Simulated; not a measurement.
# Bi4Cl: from a guess to a relaxed structure, part 2 of 3

Aim: relax a trial structure of Bi4Cl and see where it ends.

DFT PBE, scalar-relativistic, plane waves, PAW.

## 4. Full relaxation

The end of the coarse run is made exact in the group found at a tolerance of 0.06 Å and reduced to its primitive cell.

input.yaml

```yaml
crystal:
  lattice:
    - [4.6011037062, 0.0, 0.0]
    - [0.0, 4.6011037062, 0.0]
    - [0.0, 0.0, 8.4209823458]
  atoms:
    - { symbol: Bi, position: [0.5, 0.0, 0.3178441791] }
    - { symbol: Bi, position: [0.0, 0.5, 0.6821558209] }
    - { symbol: Bi, position: [0.5, 0.0, 0.6821558209] }
    - { symbol: Bi, position: [0.0, 0.5, 0.3178441791] }
    - { symbol: Cl, position: [0.0, 0.0, 0.0] }
basis:
  ecutwfc: 420
kpoints:
  mp_grid: { grid: [8, 8, 6] }
hamiltonian:
  xc: pbe
scf:
  occupations: { method: gaussian, width: 0.1 }
output:
  forces: true
  stress: true
  eigenvalues: true
  write_density: true
  write_potential: true
  elf: true
  volumetric_format: npy
relax:
  adjacent_minimum: "off"
  f_tol: 0.01
  max_steps: 80
  cell: { stress_tol: 0.05 }
```

Launch:

```console
> dft run input.yaml --threads 1 --pin off --max-ram 2560MiB --backend cpu --events-out ev --progress --plain --runs-dir out
```

Output:

```text
Warning: RAYON_NUM_THREADS=1 ignored (pool sized by the plan → 1); use --threads N
Engine: dft, x86_64-unknown-linux-gnu
Pseudopotentials: kind: paw
Pseudopotential: Bi, paw, valence charge 15, recommended cutoff 420 eV (normal), Bi.paw
Pseudopotential: Cl, paw, valence charge 7, recommended cutoff 420 eV (normal), Cl.paw
Functional definition: PBE
  parameter kappa = 0.804
  parameter beta = 0.06672455060314922
  exchange = pbe_x(kappa = kappa, mu = beta*pi^2/3)
  correlation = pbe_c(beta = beta)
Crystal: 5 atoms, lattice volume = 178.274 Å³
Basis set: ecut = 420 eV, 3461 PW (Γ), exchange–correlation on 64×64×120 points (8 copies of the dense FFT grid, shifted against one another)
Bands: 41, of which v1, the nominal top of the filled ones, is band 34 counted from 1 (33 counted from 0)
Symmetry: 16 space group operations
Space group: P4/mmm (ITA 123), of the structure as read, at distance tolerance 5.6e-5 Å
k-points: 60 of 384
Non-local potential: Bi, projectors of the file, l = 0: 2, l = 1: 2, l = 2: 2, l = 3: 2
Non-local potential: Cl, projectors of the file, l = 0: 2, l = 1: 2, l = 2: 2
PAW form: soft (Blöchl's): semilocal exchange-correlation on the pseudo side does not see the compensation charge
PAW one-centre angular grid: Bi, 590 points (default); XC on 64 Gauss nodes
PAW one-centre angular grid: Cl, 110 points (default); XC on 64 Gauss nodes
Initial density: superposition of atomic densities (neutral atoms: chi_scale 0, normalization atom), corrected by the library's trained network
Initial wavefunctions: pseudopotential atomic-orbital guess
Functional: x = pbe(κ = 0.804, μ = 0.2195149727645171), c = pbe(β = 0.06672455060314922)
SCF iter   1: F=—  HF=-50666.199017 eV  |F-HF|=—  |Δ(HF+E_count)|=         —  Δρ=2.61e-3  dr2=4.86e-2  ethr=1.77e-3  ⟨swp⟩=9.1  Hψ=11680  notcnv=0
preconditioner: auto → LDOS  [metal: Δε(μ)=0.029 eV  Ē_g=18.725 eV  σ=0.100 eV  W_gap=0.16  n_scr=38 (ndim 8)  ℏωp=22.8 eV  f_vac=0.093  D(μ)=1.64/eV (n_scr^D=2)  β→1.0]
SCF iter   2: F=—  HF=-50666.195749 eV  |F-HF|=—  |Δ(HF+E_count)|=   3.27e-3  Δρ=2.61e-3  dr2=3.14e-2  ethr=7.25e-5  ⟨swp⟩=2.1  Hψ=5266  notcnv=0  defer=91
SCF iter   3: F=—  HF=-50666.189238 eV  |F-HF|=—  |Δ(HF+E_count)|=   6.51e-3  Δρ=3.77e-4  dr2=6.47e-4  ethr=4.68e-5  ⟨swp⟩=2.3  Hψ=4262  notcnv=0  defer=91
SCF iter   4: F=—  HF=-50666.189149 eV  |F-HF|=—  |Δ(HF+E_count)|=   8.88e-5  Δρ=1.06e-4  dr2=2.91e-5  ethr=9.65e-7  ⟨swp⟩=2.0  Hψ=4370  notcnv=0  defer=91
SCF iter   5: F=—  HF=-50666.189082 eV  |F-HF|=—  |Δ(HF+E_count)|=   6.68e-5  Δρ=2.41e-5  dr2=1.24e-6  ethr=4.35e-8  ⟨swp⟩=3.0  Hψ=4609  notcnv=0  defer=85
SCF iter   6: F=-50666.189082 eV  HF=-50666.189082 eV  |F-HF|=3.80e-8  |Δ(HF+E_count)|=   3.53e-7  Δρ=5.44e-6  dr2=3.69e-8  ethr=1.49e-10  ⟨swp⟩=15.7  Hψ=21160  notcnv=0
SCF 1 converged in 6 iterations: F = -50666.189082 eV  dr2 = 3.69e-8
  Residual-converged pass: ⟨swp⟩=1.0  Hψ=2701  notcnv=0  max |occ|·‖R‖ = 7.1e-9 eV (tolerance 1.0e-8 eV)  dr2=3.69e-8  dr2_onsite=3.03e-10  max |Δocc| = 2.2e-10
relax step   1: F+E_penalty+E_count = -50666.18908242 eV  Δ(F+E_penalty+E_count) = +0.000e0 eV  max|allowed force component| = 2.526e-1 eV/Å  Δτ_max = 0.0000 Å  P = +0.044 GPa  Ω = 178.274 Å³  (6 SCF iters, dr2 threshold 1.00e-7 eV, accepted)
Crystal: 5 atoms, lattice volume = 178.219 Å³
Basis set: ecut = 420 eV, 3469 PW (Γ), exchange–correlation on 64×64×120 points (8 copies of the dense FFT grid, shifted against one another)
Initial density: handed on by an earlier stage of this run
Initial wavefunctions: those handed on with the density
iter 1 solved again at ethr=3.36e-5 eV; its pass at ethr=3.10e-3 eV (dr2=2.25e-2 eV) is discarded
SCF iter   1: F=—  HF=-50666.181384 eV  |F-HF|=—  |Δ(HF+E_count)|=         —  Δρ=2.18e-3  dr2=2.25e-2  ethr=3.36e-5  ⟨swp⟩=1.5  Hψ=13208  notcnv=0
preconditioner: auto → LDOS  [metal: Δε(μ)=0.037 eV  Ē_g=18.702 eV  σ=0.100 eV  W_gap=0.21  n_scr=38 (ndim 8)  ℏωp=22.8 eV  f_vac=0.088  D(μ)=2.16/eV (n_scr^D=8)  β→1.0]
SCF iter   2: F=—  HF=-50666.174911 eV  |F-HF|=—  |Δ(HF+E_count)|=   6.47e-3  Δρ=7.14e-4  dr2=6.91e-4  ethr=3.35e-5  ⟨swp⟩=2.0  Hψ=3253  notcnv=0
SCF iter   3: F=—  HF=-50666.175124 eV  |F-HF|=—  |Δ(HF+E_count)|=   2.12e-4  Δρ=1.34e-4  dr2=3.91e-5  ethr=1.03e-6  ⟨swp⟩=2.0  Hψ=4313  notcnv=0
SCF iter   4: F=—  HF=-50666.175052 eV  |F-HF|=—  |Δ(HF+E_count)|=   7.21e-5  Δρ=4.09e-5  dr2=3.77e-6  ethr=5.84e-8  ⟨swp⟩=3.0  Hψ=4653  notcnv=0
SCF iter   5: F=-50666.175051 eV  HF=-50666.175051 eV  |F-HF|=1.46e-7  |Δ(HF+E_count)|=   7.79e-7  Δρ=1.13e-5  dr2=3.30e-7  ethr=7.46e-10  ⟨swp⟩=12.6  Hψ=24275  notcnv=0
the search or the solves at the SCF's close seem to have found levels that the self-consistency loop had missed (the run counts 1). By its estimate they hold under 1e-12 electrons; where the run keeps them, the occupations were computed again with them
SCF 2 converged in 5 iterations: F = -50666.175051 eV  dr2 = 3.30e-7
relax step   2: F+E_penalty+E_count = -50666.17505068 eV  Δ(F+E_penalty+E_count) = +1.403e-2 eV  max|allowed force component| = 3.275e-1 eV/Å  Δτ_max = 0.0499 Å  P = -0.504 GPa  Ω = 178.219 Å³  energy of the carried Pulay correction = +8.030e-6 eV  (5 SCF iters, dr2 threshold 5.00e-7 eV, rejected (line search))
Crystal: 5 atoms, lattice volume = 176.586 Å³
Basis set: ecut = 420 eV, 3445 PW (Γ), exchange–correlation on 64×64×120 points (8 copies of the dense FFT grid, shifted against one another)
iter 1 solved again at ethr=1.02e-5 eV; its pass at ethr=3.10e-3 eV (dr2=6.84e-3 eV) is discarded
SCF iter   1: F=—  HF=-50666.205664 eV  |F-HF|=—  |Δ(HF+E_count)|=         —  Δρ=1.46e-3  dr2=6.80e-3  ethr=1.02e-5  ⟨swp⟩=2.1  Hψ=13134  notcnv=0
preconditioner: auto → LDOS  [metal: Δε(μ)=0.045 eV  Ē_g=18.774 eV  σ=0.100 eV  W_gap=0.24  n_scr=38 (ndim 8)  ℏωp=22.9 eV  f_vac=0.094  D(μ)=1.63/eV (n_scr^D=2)  β→1.0]
SCF iter   2: F=—  HF=-50666.203861 eV  |F-HF|=—  |Δ(HF+E_count)|=   1.80e-3  Δρ=7.01e-4  dr2=1.14e-3  ethr=1.01e-5  ⟨swp⟩=2.3  Hψ=4399  notcnv=0
SCF iter   3: F=—  HF=-50666.203669 eV  |F-HF|=—  |Δ(HF+E_count)|=   1.92e-4  Δρ=2.56e-4  dr2=2.52e-4  ethr=1.71e-6  ⟨swp⟩=2.0  Hψ=4476  notcnv=0
SCF iter   4: F=—  HF=-50666.203602 eV  |F-HF|=—  |Δ(HF+E_count)|=   6.61e-5  Δρ=4.97e-5  dr2=4.08e-6  ethr=3.76e-7  ⟨swp⟩=2.0  Hψ=4432  notcnv=0
SCF iter   5: F=—  HF=-50666.203501 eV  |F-HF|=—  |Δ(HF+E_count)|=   1.02e-4  Δρ=1.38e-5  dr2=4.41e-7  ethr=6.08e-9  ⟨swp⟩=2.0  Hψ=3271  notcnv=0
SCF iter   6: F=—  HF=-50666.203501 eV  |F-HF|=—  |Δ(HF+E_count)|=   6.38e-8  Δρ=2.31e-6  dr2=7.84e-9  ethr=6.58e-10  ⟨swp⟩=3.0  Hψ=4711  notcnv=0
SCF iter   7: F=—  HF=-50666.203501 eV  |F-HF|=—  |Δ(HF+E_count)|=   5.29e-9  Δρ=2.89e-7  dr2=1.44e-10  ethr=1.17e-11  ⟨swp⟩=2.0  Hψ=3218  notcnv=0
SCF iter   8: F=-50666.203501 eV  HF=-50666.203501 eV  |F-HF|=2.91e-11  |Δ(HF+E_count)|=  2.47e-10  Δρ=9.52e-8  dr2=1.43e-11  ethr=1.00e-12  ⟨swp⟩=7.3  Hψ=13596  notcnv=0
the search or the solves at the SCF's close seem to have found levels that the self-consistency loop had missed (the run counts 1). By its estimate they hold under 1e-12 electrons; where the run keeps them, the occupations were computed again with them
SCF 3 converged in 8 iterations: F = -50666.203501 eV  dr2 = 1.43e-11
relax step   3: F+E_penalty+E_count = -50666.20350093 eV  Δ(F+E_penalty+E_count) = -1.442e-2 eV  max|allowed force component| = 8.315e-2 eV/Å  Δτ_max = 0.0119 Å  P = +0.245 GPa  Ω = 176.586 Å³  energy of the carried Pulay correction = +2.514e-4 eV  (8 SCF iters, accepted)
Crystal: 5 atoms, lattice volume = 177.156 Å³
iter 1 solved again at ethr=1.39e-7 eV; its pass at ethr=3.10e-3 eV (dr2=9.30e-5 eV) is discarded
SCF iter   1: F=—  HF=-50666.205198 eV  |F-HF|=—  |Δ(HF+E_count)|=         —  Δρ=2.06e-4  dr2=9.30e-5  ethr=1.39e-7  ⟨swp⟩=3.0  Hψ=12634  notcnv=0
preconditioner: auto → LDOS  [metal: Δε(μ)=0.027 eV  Ē_g=18.750 eV  σ=0.100 eV  W_gap=0.15  n_scr=38 (ndim 8)  ℏωp=22.8 eV  f_vac=0.093  D(μ)=1.76/eV (n_scr^D=2)  β→1.0]
SCF iter   2: F=—  HF=-50666.205094 eV  |F-HF|=—  |Δ(HF+E_count)|=   1.04e-4  Δρ=1.14e-4  dr2=3.84e-5  ethr=1.39e-7  ⟨swp⟩=2.0  Hψ=4476  notcnv=0
SCF iter   3: F=—  HF=-50666.205086 eV  |F-HF|=—  |Δ(HF+E_count)|=   7.19e-6  Δρ=4.15e-5  dr2=7.02e-6  ethr=5.74e-8  ⟨swp⟩=2.0  Hψ=4476  notcnv=0
SCF iter   4: F=-50666.205085 eV  HF=-50666.205085 eV  |F-HF|=2.83e-7  |Δ(HF+E_count)|=   1.49e-6  Δρ=1.07e-5  dr2=4.09e-7  ethr=7.46e-10  ⟨swp⟩=10.1  Hψ=20996  notcnv=0
SCF 4 converged in 4 iterations: F = -50666.205085 eV  dr2 = 4.09e-7
relax step   4: F+E_penalty+E_count = -50666.20508469 eV  Δ(F+E_penalty+E_count) = -1.584e-3 eV  max|allowed force component| = 9.902e-3 eV/Å  Δτ_max = 0.0059 Å  P = +0.039 GPa  Ω = 177.156 Å³  energy of the carried Pulay correction = +1.663e-4 eV  (4 SCF iters, dr2 threshold 5.00e-7 eV, accepted)
Crystal: 5 atoms, lattice volume = 177.310 Å³
iter 1 solved again at ethr=1.07e-8 eV; its pass at ethr=3.10e-3 eV (dr2=7.20e-6 eV) is discarded
SCF iter   1: F=—  HF=-50666.205184 eV  |F-HF|=—  |Δ(HF+E_count)|=         —  Δρ=3.98e-5  dr2=7.62e-6  ethr=1.07e-8  ⟨swp⟩=3.1  Hψ=13764  notcnv=0
preconditioner: auto → LDOS  [metal: Δε(μ)=0.027 eV  Ē_g=18.748 eV  σ=0.100 eV  W_gap=0.15  n_scr=38 (ndim 8)  ℏωp=22.8 eV  f_vac=0.093  D(μ)=1.77/eV (n_scr^D=2)  β→1.0]
SCF iter   2: F=—  HF=-50666.205095 eV  |F-HF|=—  |Δ(HF+E_count)|=   8.93e-5  Δρ=3.19e-5  dr2=3.67e-6  ethr=1.07e-8  ⟨swp⟩=2.0  Hψ=4484  notcnv=0
SCF iter   3: F=—  HF=-50666.205094 eV  |F-HF|=—  |Δ(HF+E_count)|=   7.88e-7  Δρ=9.20e-6  dr2=3.69e-7  ethr=5.48e-9  ⟨swp⟩=2.0  Hψ=4476  notcnv=0
SCF iter   4: F=—  HF=-50666.205094 eV  |F-HF|=—  |Δ(HF+E_count)|=   7.15e-8  Δρ=2.04e-6  dr2=1.46e-8  ethr=5.51e-10  ⟨swp⟩=2.8  Hψ=4494  notcnv=0
SCF iter   5: F=-50666.205094 eV  HF=-50666.205094 eV  |F-HF|=3.64e-11  |Δ(HF+E_count)|=   1.99e-9  Δρ=3.48e-7  dr2=2.45e-10  ethr=1.88e-11  ⟨swp⟩=8.2  Hψ=15322  notcnv=0
SCF 5 converged in 5 iterations: F = -50666.205094 eV  dr2 = 2.45e-10
relax step   5: F+E_penalty+E_count = -50666.20509425 eV  Δ(F+E_penalty+E_count) = -9.560e-6 eV  max|allowed force component| = 8.716e-5 eV/Å  Δτ_max = 0.0005 Å  P = -0.002 GPa  Ω = 177.310 Å³  energy of the carried Pulay correction = +1.433e-4 eV  (5 SCF iters, dr2 threshold 1.26e-8 eV, accepted)
Initial wavefunctions: pseudopotential atomic-orbital guess (no wavefunctions were taken with the density)
iter 1 solved again at ethr=5.08e-8 eV; its pass at ethr=3.10e-3 eV (dr2=3.40e-5 eV) is discarded
SCF iter   1: F=—  HF=-50666.204861 eV  |F-HF|=—  |Δ(HF+E_count)|=         —  Δρ=4.72e-5  dr2=1.09e-7  ethr=5.08e-8  ⟨swp⟩=3.9  Hψ=19201  notcnv=0
preconditioner: auto → LDOS  [metal: Δε(μ)=0.027 eV  Ē_g=18.748 eV  σ=0.100 eV  W_gap=0.15  n_scr=38 (ndim 8)  ℏωp=22.8 eV  f_vac=0.093  D(μ)=1.76/eV (n_scr^D=2)  β→1.0]
SCF iter   2: F=—  HF=-50666.204941 eV  |F-HF|=—  |Δ(HF+E_count)|=   7.98e-5  Δρ=2.05e-6  dr2=5.53e-9  ethr=1.62e-10  ⟨swp⟩=3.0  Hψ=4847  notcnv=0
SCF iter   3: F=—  HF=-50666.204941 eV  |F-HF|=—  |Δ(HF+E_count)|=   1.53e-8  Δρ=9.30e-7  dr2=1.34e-9  ethr=8.25e-12  ⟨swp⟩=2.3  Hψ=4503  notcnv=0
SCF iter   4: F=-50666.204941 eV  HF=-50666.204941 eV  |F-HF|=4.37e-11  |Δ(HF+E_count)|=   1.34e-9  Δρ=1.70e-7  dr2=4.24e-11  ethr=1.00e-12  ⟨swp⟩=8.0  Hψ=16660  notcnv=0
SCF 6 converged in 4 iterations: F = -50666.204941 eV  dr2 = 4.24e-11
relax step   6: F+E_penalty+E_count = -50666.20494115 eV  Δ(F+E_penalty+E_count) = +1.531e-4 eV  max|allowed force component| = 8.912e-5 eV/Å  Δτ_max = 0.0000 Å  P = -0.002 GPa  Ω = 177.310 Å³  stress off target by 3.91e-3 GPa  SCF on the basis re-selected at this cell (its energy is not comparable with the rows above)  (4 SCF iters)
basis re-selected at this cell: Δ(F+E_penalty+E_count) = +1.531e-4 eV, ΔP = +0.000 GPa vs the last step (what re-selecting the basis moved, of the pressure what is left beyond the Pulay correction that the steps carried, after the strain that the cell walked since its last selection, with what the two solves' SCF thresholds leave and, on support functions, any second-order correction that the steps lacked; it is no measure of the basis error at this ecutwfc). This SCF's stress stands 3.91e-3 GPa from its target on what of the cell is left free (relax.cell.stress_tol is 5.00e-2 GPa) and its largest allowed force component is 8.91e-5 eV/Å (relax.f_tol is 1.00e-2 eV/Å): within both
SCF converged after 4 iterations
Free energy (F): -50666.204941 eV
Harris-Foulkes:  -50666.204941 eV  (|F-HF|=4.37e-11)
Internal energy: -50666.196117 eV  (E = F + TS)
E sigma→0 (E₀):  -50666.200529 eV
Entropy (-TS):   -0.008824 eV (-1.765 meV/atom)
Fermi energy:    7.536428 eV
--- Per-component energies (eV) ---
  E_band       = -545.820438
  E_kinetic    = 1367.378212
  E_local      = -7398.834440  (includes V_loc(G=0)·N_el)
  E_nonlocal   = 2267.584266
  E_hartree    = 2527.916686
  E_xc         = -710.621641
  E_vxc        = -696.681184  (∫ρ·V_xc dr)
  E_paw        = -43311.759815  (= ΣΔE_a)
  E_vpaw       = -1141.098554  (= ΣTr[D̂ρ^β])
  E_aug_tail   = -0.001650  (compensation charges beyond the density's cutoff)
  E_ewald      = -5407.857736
  E_smearing   = -0.008824  (= −TS)
  E_closure    = 0.000000  (closes the sum)
  Σ components = -50666.204941   (vs F -50666.204941, Δ=0.00e0)
--- Forces (eV/Å), atoms counted from 1 ---
  atom   1  Bi     0.00000000     0.00000000     0.00008912
  atom   2  Bi     0.00000000     0.00000000    -0.00008912
  atom   3  Bi     0.00000000     0.00000000    -0.00008912
  atom   4  Bi     0.00000000     0.00000000     0.00008912
  atom   5  Cl    -0.00000000     0.00000000     0.00000000
  max |Σ_I F_I| component: 1.97e-31 eV/Å
--- Stress (GPa, compression-positive) ---
       -0.000394       0.000000       0.000000
        0.000000      -0.000394       0.000000
        0.000000       0.000000      -0.003914
  P = ⅓ Tr σ = -0.0016 GPa (-0.016 kbar)
--- Band table (eV; the first three rows and the last of 60) ---
  k-point 0: bands = ["-15.3553", "-15.3448", "-15.2670", "-15.2164", "-15.2068", "-15.1528", "-15.1528", "-15.1094", "-15.0755", "-15.0755", "-15.0702", "-15.0591", "-15.0591", "-15.0191", "-15.0142", "-14.9951", "-14.9951", "-14.8967", "-14.8923", "-14.8872", "-6.4336", "-5.0318", "-3.9681", "-1.3508", "-0.0621", "4.3063", "4.5882", "4.5882", "4.9205", "5.9427", "5.9427", "5.9491", "5.9491", "7.8172", "9.3295", "10.7508", "11.2718", "11.2718", "12.3925", "12.3925", "12.4030"]
  k-point 1: bands = ["-15.3553", "-15.3448", "-15.2669", "-15.2164", "-15.2068", "-15.1527", "-15.1527", "-15.1093", "-15.0755", "-15.0755", "-15.0704", "-15.0591", "-15.0591", "-15.0191", "-15.0142", "-14.9952", "-14.9952", "-14.8967", "-14.8923", "-14.8873", "-6.4242", "-5.0750", "-3.9239", "-1.3486", "-0.0670", "3.9800", "4.6308", "4.6308", "5.3667", "5.6142", "5.6142", "6.2481", "6.2481", "7.8706", "9.0250", "10.8000", "11.2623", "11.2623", "12.1737", "12.4046", "12.4046"]
  k-point 2: bands = ["-15.3553", "-15.3448", "-15.2667", "-15.2164", "-15.2069", "-15.1526", "-15.1526", "-15.1092", "-15.0756", "-15.0756", "-15.0706", "-15.0591", "-15.0591", "-15.0191", "-15.0142", "-14.9952", "-14.9952", "-14.8967", "-14.8923", "-14.8875", "-6.4047", "-5.1548", "-3.8429", "-1.3442", "-0.0767", "3.6386", "4.7510", "4.7510", "5.3040", "5.3040", "6.0306", "6.4648", "6.4648", "7.9859", "8.4067", "10.9161", "11.2417", "11.2417", "11.7685", "12.3840", "12.4346"]
  k-point 59: bands = ["-15.2829", "-15.2829", "-15.2072", "-15.2072", "-15.1666", "-15.1647", "-15.1058", "-15.1058", "-15.0988", "-15.0988", "-15.0873", "-15.0849", "-15.0510", "-15.0495", "-15.0390", "-15.0390", "-14.9885", "-14.9871", "-14.8953", "-14.8953", "-6.2576", "-3.2583", "-3.2583", "-2.0555", "-2.0555", "2.6584", "3.0120", "4.1072", "4.2898", "5.1767", "5.1767", "5.7189", "6.1467", "6.1467", "10.8198", "10.8198", "11.9308", "12.8670", "13.0848", "13.1859", "13.1911"]
--- Relaxed structure (5 steps of the walk, 4 accepted, 1 SCFs on fresh bases) ---
  F+E_penalty+E_count = -50666.20494115 eV   max|allowed force component| = 8.912e-5 eV/Å   (the final SCF, on the basis selected at the relaxed cell)
  cell:  # Å, volume = 177.3097 Å³
    - [4.576938877945785, 3.5426052249138036e-34, 0.0]
    - [3.5426052249138036e-34, 4.576938877945785, 0.0]
    - [0.0, 0.0, 8.464127600751388]
  atoms:
    - { symbol: Bi, position: [0.5, 5.345529420184391e-51, 0.31568207662379744] }
    - { symbol: Bi, position: [-6.540312347338957e-38, 0.5, 0.6843179233762026] }
    - { symbol: Bi, position: [0.5, -1.6350780868348728e-37, 0.6843179233762026] }
    - { symbol: Bi, position: [-6.540312347338957e-38, 0.5, 0.31568207662379744] }
    - { symbol: Cl, position: [-1.3734655929413483e-36, 1.6350780868349384e-37, 0.0] }
```

It took 3.2 min on 1 thread of Intel Xeon at 2.70GHz, shared host; peak memory 0.64 GiB.

The steps of the relaxation:

```
step  E - E(step 1) (eV/cell)  largest force component (eV/Å)  pressure (GPa)  volume (Å³)
   1                   0.0000                          0.2526            0.04       178.27
   2                   0.0140                          0.3275           -0.50       178.22
   3                  -0.0144                          0.0832            0.24       176.59
   4                  -0.0160                          0.0099            0.04       177.16
   5                  -0.0160                          0.0001            0.00       177.31
   6                  -0.0159                          0.0001            0.00       177.31
```

Step 1 is the start. Step 6 repeats the geometry before it on a plane-wave basis chosen anew for that cell, so its energy need not be comparable with the rows above. Step 2 was tried and not accepted.

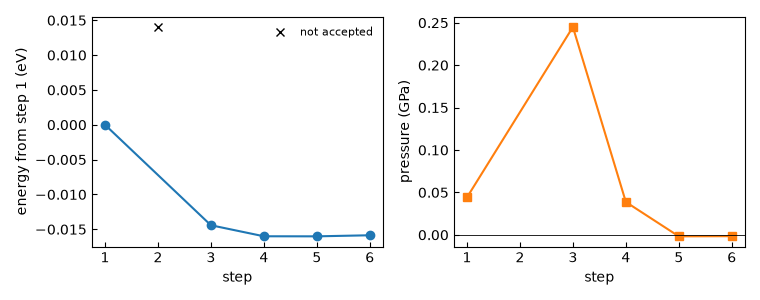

Energy and pressure along the relaxation.

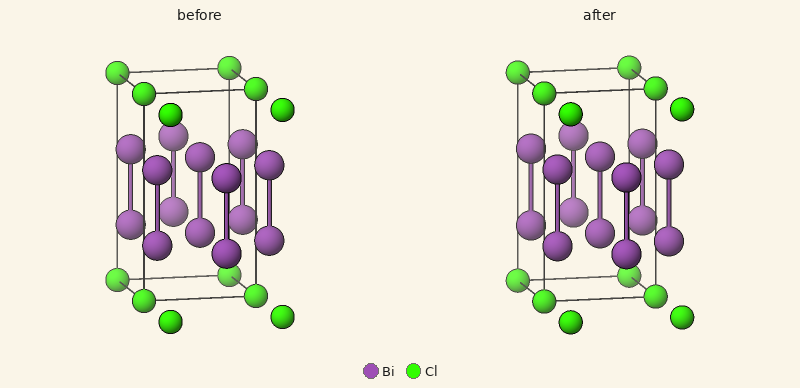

Before and after, at one scale. The change is too small to see at this scale.

|  | before | after | change |
| --- | --- | --- | --- |
| a (Å) | 4.601 | 4.577 | -0.5 % |
| b (Å) | 4.601 | 4.577 | -0.5 % |
| c (Å) | 8.421 | 8.464 | +0.5 % |
| volume (Å³/atom) | 35.65 | 35.46 | -0.5 % |
| shortest distance (Å) | 3.068 | 3.120 | +1.7 % |
| space group (0.01 Å) | P4/mmm | P4/mmm | same |

Forces and stress were held to the start's 16 operations: a distortion of lower symmetry was not tested.

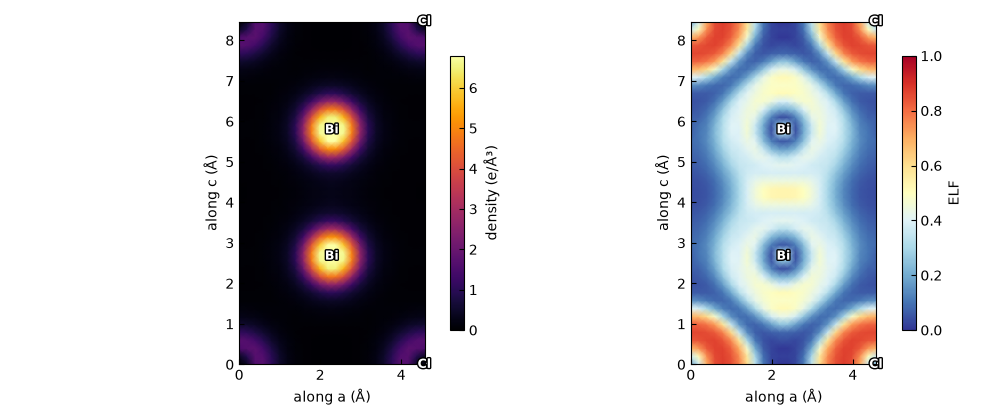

Density (left) and ELF (right) in a lattice plane of the grid's cell (edges 4.58 and 8.46 Å, at 0.000 of the third edge), which holds Bi and Cl. Only atoms in the plane are labelled; the density scale stops at 6.79 e/Å³. Both are smooth fields of the valence electrons: close to the nuclei they are not physical.

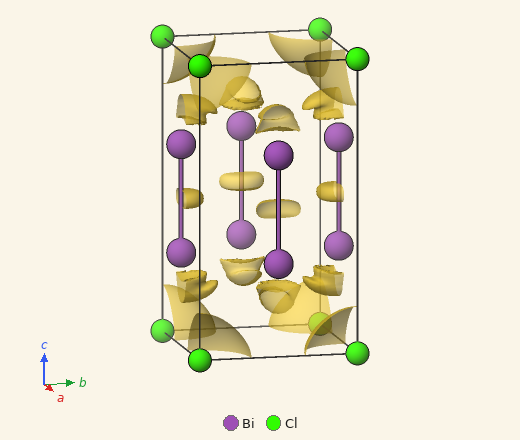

Surface of ELF = 0.47, drawn in one cell.

The highest ELF values outside the cores: 0.88 in the shell around Cl, 0.8 Å from Cl; 0.53 on the Bi–Bi line, 1.5 Å from Bi; 0.52 beside Bi, off the lines to its neighbours, 1.3 Å from Bi.

[end of part 2 of 3]
